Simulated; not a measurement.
# Single-point calculation, with input and output: CH$_{6}$NPSi (charge +1)

- system: CH$_{6}$NPSi, charge +1, multiplicity 2
- method: wB97M-V/def2-SVP, UKS

The geometry is that of the parent species in another charge or spin state. The geometry comes from this level: PBE0-D4/def2-TZVP.

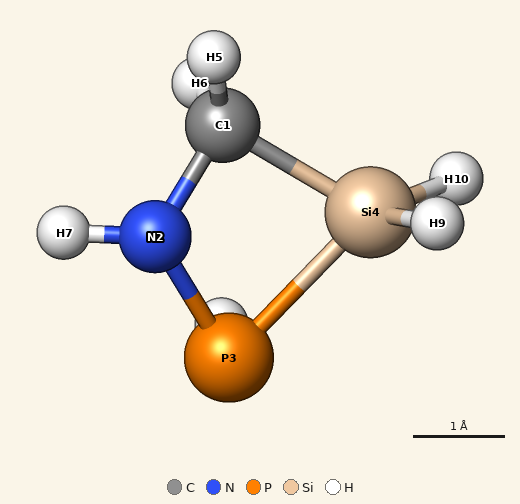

*The structure (ball-and-stick view, seen at a tilt; atoms are numbered from 1 in the order of the input).*

Input file:
```yaml
crystal:
  periodic: [false, false, false]
  atoms:
    - {symbol: C, position_ang: [-0.518900, 0.753700, -0.280300]}
    - {symbol: "N", position_ang: [0.388700, 0.867200, 0.865200]}
    - {symbol: P, position_ang: [0.973900, -0.716000, 1.275900]}
    - {symbol: Si, position_ang: [0.382300, -0.797300, -0.907400]}
    - {symbol: H, position_ang: [-0.525900, 1.647300, -0.910700]}
    - {symbol: H, position_ang: [-1.554200, 0.512400, 0.003600]}
    - {symbol: H, position_ang: [0.126500, 1.500500, 1.609100]}
    - {symbol: H, position_ang: [-0.253100, -1.393600, 1.631500]}
    - {symbol: H, position_ang: [1.493100, -0.499900, -1.848100]}
    - {symbol: H, position_ang: [-0.429200, -1.925500, -1.435800]}
basis:
  gaussian:
    orbitals: def2-SVP
total_charge: 1
hamiltonian:
  xc: {name: wB97M-V}
magnetization:
  spin_polarized: true
  initial_magnetization: 1
accuracy: high
output: {orbitals: {seedname: orbitals}}
```

Launched with:
```bash
dft run input.yaml --threads 1 --pin off --max-ram 3480MiB --events-out events.jsonl --progress --plain --runs-dir runs
```

Output:
```
Functional definition: wB97M-V
  name "wB97M-V"
  parameter omega = 0.3/bohr
  parameter cx = 0.15
  parameter cx01 = 1.007
  parameter cx10 = 0.259
  parameter css00 = 0.443
  parameter css04 = -1.437
  parameter css10 = -4.535
  parameter css20 = -3.390
  parameter css43 = 4.278
  parameter cos00 = 1.000
  parameter cos10 = 1.358
  parameter cos20 = 2.924
  parameter cos21 = -8.812
  parameter cos60 = -1.390
  parameter cos61 = 9.142
  parameter b = 6.0
  parameter c = 0.01
  gx(w, u) = 1 - cx + cx01*u + cx10*w
  gss(w, u) = css00 + css04*u^4 + css10*w + css20*w^2 + css43*w^4*u^3
  gos(w, u) = cos00 + cos10*w + (cos20 + cos21*u)*w^2 + (cos60 + cos61*u)*w^6
  exchange = spin_sum(e_x_unif_sr(omega)*gx(b97_w, b97_u_x)) + cx*exact_x_sr(omega) + exact_x_lr(omega)
  correlation = spin_sum(e_c_pw_mod_same_spin*gss(b97_w, b97_u_same))
      + integral(e_c_pw_mod_opposite_spin*gos(b97_w_opposite, b97_u_opposite)) + vv10(b, c)
2170 factors; integrals over basis functions are off by at most 3.6e-9 eV
397 factors; integrals over basis functions are off by at most 2.5e-9 eV
mean field evaluation 1: about -19762.5673 eV, gradient 4.3e1 eV
mean field evaluation 2: about -19753.0720 eV, gradient 6.2e1 eV
mean field evaluation 4: about -19771.4563 eV, gradient 3.3e0 eV
mean field evaluation 8: about -19771.6841 eV, gradient 5.6e-1 eV
mean field evaluation 16: about -19771.7261 eV, gradient 3.7e-2 eV
mean field evaluation 32: about -19771.7262 eV, gradient 4.4e-5 eV
mean field -19771.72624042 eV, -726.5975375782 hartree, gradient 6.9e-8 eV, S^2 0.756690; 2 other end points of the search recorded, 0 dependent functions left out
reference -19771.72624478 eV, -726.5975377384 hartree; 24, 23 occupied and 70, 71 virtual orbitals, 2170 factors
Total energy: -19771.72624478 eV, -726.5975377384 hartree
```

Key numbers:

```json
{"quantity": "outcome", "value": "converged"}
{"quantity": "total energy", "value": "−726.597538 hartree"}
{"quantity": "basis functions", "value": "94"}
{"quantity": "⟨S²⟩", "value": "0.757"}
{"quantity": "SCF solution under orbital rotations", "value": "stable"}
{"quantity": "HOMO (either spin)", "value": "−15.21 eV"}
{"quantity": "LUMO (either spin)", "value": "−8.76 eV"}
{"quantity": "hardware", "value": "1 thread of Arm Neoverse V2, 24 GiB of memory available, shared host"}
{"quantity": "wall time", "value": "3.8 min"}
{"quantity": "peak memory", "value": "1.2 GiB"}
```
